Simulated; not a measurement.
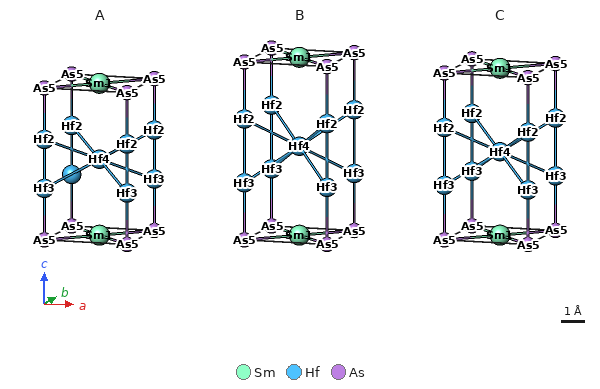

3 geometries from one relaxation of solid SmHf3As (a generated structure, set up in P4/mmm) (coarse preliminary run), in shuffled order. A ball-and-stick model of the cell of the calculation, seen slightly off an axis.

All numbers below come from an electronic-structure code, DFT PBE, scalar-relativistic, plane waves, PAW; 4f electrons in the core of a trivalent norm-conserving potential. (plane-wave cutoff 690 eV; k-point mesh 4 × 4 × 4; occupations gaussian; smearing width 0.1 eV; no spin polarisation; cell and atoms relaxed; force threshold 0.04 eV/Å; at most 70 steps)

Put them in the order of the run, from the start to the converged end.

A, C, B. They are steps 0, 2, 6, at +2.439 eV per cell of the calculation, +0.353 eV per cell of the calculation relative to the last. The largest moves relative to the cell, 0.15 Å, are those of Hf2 and Hf3. Hf2 goes along +c. Sm and As stay in place. Cell: a = b 3.954 → 3.951 Å (−0.1 %), c 6.995 → 8.193 Å (+17.1 %). Volume +16.9 %. Near-neighbour distances that change, for instance: Hf2–Hf3 2.255 → 2.934 Å, Sm1–Hf4 3.497 → 4.096 Å, Hf2–As5 2.370 → 2.629 Å, Hf2–Hf4 3.015 → 3.155 Å. Among the angles between lasting bonds that change: Hf4–Hf2–Hf4 136.1° → 124.6°, Hf3–Hf2–Hf4 68.0° → 62.3°, Hf4–Hf2–As5 112.0° → 117.7°. The space group stays P4/mmm (No. 123). The energy falls by 2.439 eV per cell of the calculation in 5 accepted moves (6 points after the start). Largest force component: 3.7 eV/Å at the start, 0.016 eV/Å at the end. The pressure goes from 19.25 to 0.17 GPa. At 1 point the geometry stayed and the basis and grid were re-selected for the new cell (energy shift of 7.6 meV per cell of the calculation at most each time). The run took 110 s on 1 thread of Arm Neoverse V2, on a shared host, peak memory 0.58 GiB.

Limits of the set-up: the k-point mesh is coarse for a cell with partly filled bands.
